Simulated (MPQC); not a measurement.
# One shape, several levels: InHCl (SMILES [Cl][InH])

Wanted: a comparison of 4 runs (UHF/STO-3G, UHF/3-21G, ROSVWN1/STO-3G, UBLYP/STO-3G) of InHCl. 

Program for the calculation: MPQC 2.3.1.

2 further runs of the same task are left out: 1 that didn't finish, 1 set aside as unsound or not needed.

**1. The structure to begin with**

The species is InHCl (3 atoms), meant as a doublet with charge 0. As SMILES, `[Cl][InH]`. The shape is that of a PBE0-D4/def2-TZVP optimisation.

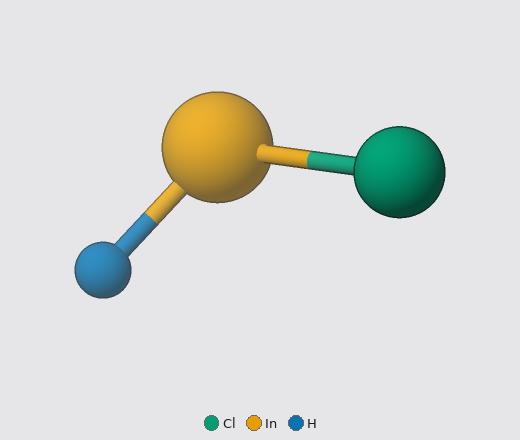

Viewed from a chosen angle; chlorine teal, indium amber, hydrogen blue.

**2. Energy and forces at UHF/STO-3G (run 1)**

run.in reads:

```
% emacs should use -*- KeyVal -*- mode
molecule<Molecule>: (
    symmetry = c1
    unit = bohr
    { atoms geometry } = {
        Cl [ -3.11767016     0.74984333    -1.63914844 ]
        In [ 0.77384285     1.02498745     0.54065064 ]
        H  [ 2.32322930    -1.89709606     1.07355341 ]
    }
)
basis<GaussianBasisSet>: (
    name = "STO-3G"
    molecule = $:molecule
    basisdir = "."
    puream = yes
)
mpqc: (
    checkpoint = no
    savestate = no
    restart = no
    do_energy = yes
    do_gradient = yes
    optimize = no
    mole<UHF>: (
        molecule = $:molecule
        basis = $:basis
        total_charge = 0
        multiplicity = 2
        memory = 1000000000
        print_evals = yes
        maxiter = 120
        value_accuracy = 1e-08
    )
)
```

The basis set STO-3G is read from a file made from the Basis Set Exchange's data (not shown).

The run is started by

```console
$ mpqc run.in > run.out
```

The log of the run:

```text
MPQC: Massively Parallel Quantum Chemistry
[...]
  USCF::init: total charge = 0
[...]
  iter     1 energy = -6135.0544878305 delta = 5.29260e-01
[...]
  <S^2>      = 0.755529
  total scf energy = -6138.0754517422
[...]
Value of the MolecularEnergy: -6138.0754517422
  Gradient of the MolecularEnergy:
      1   -0.0174278940
      2    0.0006190569
      3   -0.0095575395
      4   -0.0029847109
      5    0.0332285775
      6    0.0020229741
      7    0.0204126049
      8   -0.0338476344
      9    0.0075345654
  Function Parameters:
    value_accuracy    = 9.236542e-09 (1.000000e-08) (computed)
[...]
      symmetry = c1
[...]
      nbasis = 37
[...]
    nalpha = 34
    nbeta = 33
[...]
```

Wall time 1.1 s (1 thread of Intel Xeon Platinum 8488C (Sapphire Rapids), shared host); peak memory 0.08 GiB.

**3. Energy and forces at UHF/3-21G (run 2)**

run.in reads:

```
molecule<Molecule>: (
   symmetry = c1
   unit = bohr
   { atoms geometry } = {
      Cl [ -3.11767016     0.74984333    -1.63914844 ]
      In [ 0.77384285     1.02498745     0.54065064 ]
      H  [ 2.32322930    -1.89709606     1.07355341 ]
   }
)
basis<GaussianBasisSet>: (
   name = "3-21G"
   molecule = $:molecule
   basisdir = "."
   puream = yes
)
mpqc: (
   checkpoint = no
   savestate = no
   restart = no
   do_energy = yes
   do_gradient = yes
   optimize = no
   mole<UHF>: (
      molecule = $:molecule
      basis = $:basis
      total_charge = 0
      multiplicity = 2
      memory = 1000000000
      print_evals = yes
      maxiter = 120
      value_accuracy = 1e-08
   )
)
```

The basis set 3-21G is read from a file made from the Basis Set Exchange's data (not shown).

The run is started by

```console
$ mpqc -o run.out run.in
```

The log of the run:

```text
MPQC: Massively Parallel Quantum Chemistry
[...]
  USCF::init: total charge = 0
[...]
  iter     1 energy = -6166.8835682634 delta = 3.96736e-01
[...]
  <S^2>      = 0.762054
  total scf energy = -6172.6469674634
[...]
Value of the MolecularEnergy: -6172.6469674634
  Gradient of the MolecularEnergy:
      1    0.0199268553
      2    0.0019029338
      3    0.0112164515
      4   -0.0184854376
      5   -0.0058621954
      6   -0.0108577838
      7   -0.0014414177
      8    0.0039592616
      9   -0.0003586677
  Function Parameters:
    value_accuracy    = 9.260806e-09 (1.000000e-08) (computed)
[...]
      symmetry = c1
[...]
      nbasis = 46
[...]
    nalpha = 34
    nbeta = 33
[...]
```

Run time: 3.3 s. Hardware: 1 thread of Intel Xeon Platinum 8488C (Sapphire Rapids), shared host; peak memory 0.082 GiB.

Run 3 isn't shown in full; the table further down has it.

**4. Energy and gradient at UBLYP/STO-3G (run 4)**

input.in reads:

```
% emacs should use -*- KeyVal -*- mode
molecule<Molecule>: (
    symmetry = c1
    unit = angstrom
    { atoms geometry } = {
        Cl [ -1.649800     0.396800    -0.867400 ]
        In [ 0.409500     0.542400     0.286100 ]
        H  [ 1.229400    -1.003900     0.568100 ]
    }
)
basis<GaussianBasisSet>: (
    name = "STO-3G"
    molecule = $:molecule
    basisdir = "."
    puream = yes
)
mpqc: (
    checkpoint = no
    savestate = no
    restart = no
    do_energy = yes
    do_gradient = yes
    optimize = no
    mole<UKS>: (
        molecule = $:molecule
        basis = $:basis
        total_charge = 0
        multiplicity = 2
        memory = 1000000000
        print_evals = yes
        maxiter = 120
        value_accuracy = 1e-08
        functional<StdDenFunctional>: ( name = "BLYP" )
        integrator<RadialAngularIntegrator>: ( grid = xfine )
    )
)
```

The basis set STO-3G is read from a file made from the Basis Set Exchange's data (not shown).

The run is started by

```console
$ mpqc input.in > input.out
```

The log of the run:

```text
MPQC: Massively Parallel Quantum Chemistry
[...]
  USCF::init: total charge = 0
[...]
  WARNING: BeckeIntegrationWeight usually uses the atomic maximum
           probability radius, however this is not available for
[...]
  Integrated electron density error = 0.001117832094
  iter     1 energy = -6137.6977004198 delta = 5.29260e-01
[...]
  Integrated electron density error = 0.000008555410
  iter    40 energy = -6140.4540419055 delta = 2.05746e-08
  Integrated electron density error = 0.000008555411
  iter    41 energy = -6140.4540419164 delta = 1.51689e-08
  Integrated electron density error = 0.000008555410
  iter    42 energy = -6140.4540419162 delta = 1.00840e-08
[...]
  <S^2>      = 0.751627
  total scf energy = -6140.4540419162
[...]
  Integrated electron density error = 0.000008555006
  Total Gradient:
[...]
Value of the MolecularEnergy: -6140.4540419162
  Gradient of the MolecularEnergy:
      1   -0.0213396044
      2   -0.0014692291
      3   -0.0120173022
      4    0.0007861132
      5    0.0402698665
      6    0.0049524329
      7    0.0205534913
      8   -0.0388006374
      9    0.0070648693
  Unrestricted Kohn-Sham (UKS) Parameters:
    Function Parameters:
[...]
        symmetry = c1
[...]
        nbasis = 37
[...]
      nalpha = 34
      nbeta = 33
[...]
```

It took 27 s on 1 thread of Intel Xeon Platinum 8488C (Sapphire Rapids), shared host; peak memory 0.08 GiB.

**5. Overview of the runs**

```tsv
run	level	SCF convergence threshold	iteration cap	energy (Eh)	⟨S²⟩	largest force (eV/Å)	wall time
1	UHF/STO-3G	1e-08	120	-6138.075452	0.756	2.069	1.1 s
2	UHF/3-21G	1e-08	120	-6172.646967	0.762	1.180	3.3 s
3	ROSVWN1/STO-3G	–	100	-6133.492836	–	2.566	9.3 s
4	UBLYP/STO-3G	1e-08	120	-6140.454042	0.752	2.287	27 s
```

**6. What came out**

```
                       quantity           value
            run 4: total energy  -6140.45404 Eh
                    run 4: ⟨S²⟩           0.752
run 4: largest force on an atom      2.287 eV/Å
```

In words: Totals of different functionals can't be ranked against each other. In runs 1, 3, 4 the basis is minimal, so the values are rough. In runs 1, 2, 3, 4 relativity is left out where basis or elements ask for it. All runs together took 41 s, the longest 27 s.
